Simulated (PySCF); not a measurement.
# MP2/cc-pVDZ run of C2H6SZn (ZnMe(SMe))

Aim: the vertical ionisation energy of C2H6SZn (ZnMe(SMe)) at MP2/cc-pVDZ, from 2 runs. Input form: a Python script.

The calculation is run with PySCF 2.14.0.

9 further runs of the same task are left out: 6 that didn't finish, 3 set aside as unsound or not needed.

## (1) The molecule

The species is C2H6SZn (10 atoms), meant as a singlet with charge 0. SMILES: `C[S][Zn][CH3]`. Geometry: a GFN2-xTB relaxation, a rough one for these elements and not checked as a minimum.

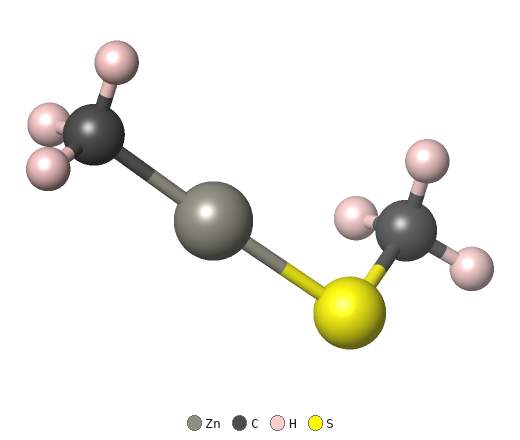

Viewed from a chosen angle; zinc grey, carbon dark grey, hydrogen pink, sulfur yellow.

## (2) A single-point energy at MP2/cc-pVDZ

job.py

```python
from pyscf import gto, mp

molecule = gto.Mole()
molecule.atom = '''
Zn   0.384750  -0.809550   0.347780
C    0.333940  -0.779660   2.381720
H   -0.687480  -0.693620   2.733170
H    0.901440   0.057850   2.769080
H    0.756470  -1.692790   2.783190
S    0.324930  -0.734170  -1.953460
C   -0.400050   0.926610  -2.209960
H   -1.389070   0.982980  -1.763990
H   -0.478060   1.049820  -3.286020
H    0.253130   1.692540  -1.801520
'''
molecule.max_memory = 40
molecule.charge = 0
molecule.verbose = 4
molecule.basis = 'cc-pvdz'
molecule.build()

mf = molecule.RHF()
mf.conv_tol = 1e-08
mf.max_cycle = 60
mf.direct_scf_tol = 1e-08
mf.kernel()

pt = mp.MP2(mf, frozen=12).run()
e_tot = pt.e_tot
print(f'total energy: {e_tot:.8f} hartree')
```

Launch:

```bash
OMP_NUM_THREADS=1 python job.py
```

Output:

```text
PySCF version 2.14.0

[... 64 lines left out ...]
converged SCF energy = -2254.62663498425
[... 1 line left out ...]
******** <class 'pyscf.mp.mp2.RMP2'> ********
nocc = 20, nmo = 107
frozen orbitals 12

E(RMP2) = -2255.69476992424  E_corr = -1.06813493998178
E(SCS-RMP2) = -2255.62239233657  E_corr = -0.995757352317697
E_corr(same-spin) = -0.330005279608197
E_corr(oppo-spin) = -0.738129660373582
total energy: -2255.69476992 hartree
```

It took 51 s on 1 thread of Arm Neoverse V1, shared host; peak memory 0.33 GiB.

## (3) The doublet cation at the same level

run.py

```python
from pyscf import gto, mp

mol = gto.M(
    atom=[
    ('Zn', (0.384750, -0.809550, 0.347780)),
    ('C', (0.333940, -0.779660, 2.381720)),
    ('H', (-0.687480, -0.693620, 2.733170)),
    ('H', (0.901440, 0.057850, 2.769080)),
    ('H', (0.756470, -1.692790, 2.783190)),
    ('S', (0.324930, -0.734170, -1.953460)),
    ('C', (-0.400050, 0.926610, -2.209960)),
    ('H', (-1.389070, 0.982980, -1.763990)),
    ('H', (-0.478060, 1.049820, -3.286020)),
    ('H', (0.253130, 1.692540, -1.801520)),
],
    verbose=3,
    max_memory=40,
    charge=1,
    spin=1,
    basis='cc-pvdz',
)

mf = mol.UHF()
mf.direct_scf_tol = 1e-08
mf.conv_tol = 1e-08
mf.max_cycle = 60
mf.kernel()

pt = mp.MP2(mf, frozen=12).run()
e_tot = pt.e_tot
print('E(%s) = %.9f' % ('MP2', e_tot))
```

Launch:

```bash
OMP_NUM_THREADS=1 python run.py
```

Output:

```text
converged SCF energy = -2254.31789233546  <S^2> = 0.85575289  2S+1 = 2.1030957
E(UMP2) = -2255.35242053996  E_corr = -1.03452820449985
E(SCS-UMP2) = -2255.28192978449  E_corr = -0.964037449028091
E(MP2) = -2255.352420540
```

Wall time 2.7 min (1 thread of Arm Neoverse V1, shared host); peak memory 0.38 GiB.

## (4) Summary of results

At MP2/cc-pVDZ, 12 core orbitals frozen:

| quantity | value |
| --- | --- |
| singlet C2H6SZn: total energy | -2255.69477 Eh |
| singlet C2H6SZn: dipole moment (Hartree–Fock density) | 2.04 D |
| singlet C2H6SZn: HOMO energy (Hartree–Fock orbitals) | -8.94 eV |
| singlet C2H6SZn: LUMO energy (Hartree–Fock orbitals) | 1.77 eV |
| singlet C2H6SZn: HOMO–LUMO gap (Hartree–Fock orbitals) | 10.72 eV |
| singlet C2H6SZn: correlation energy (12 core orbitals frozen) | -1068.1 mEh |
| doublet cation: total energy | -2255.35242 Eh |
| doublet cation: HOMO energy (Hartree–Fock orbitals) (highest over α and β) | -14.90 eV |
| doublet cation: LUMO energy (Hartree–Fock orbitals) (lowest over α and β) | -7.15 eV |
| doublet cation: correlation energy (12 core orbitals frozen) | -1034.5 mEh |
| doublet cation: ⟨S²⟩ of the reference determinant | 0.856 |
| vertical ionisation energy (to the doublet cation) | 9.316 eV |

Removing an electron at fixed nuclei costs 9.32 eV (215 kcal/mol). Mulliken charges (singlet C2H6SZn) of the mean-field density run from -0.38 on S6 to +0.57 on Zn1. ⟨S²⟩ (doublet cation) is 0.86 where a pure doublet has 0.75: the reference is spin-contaminated.
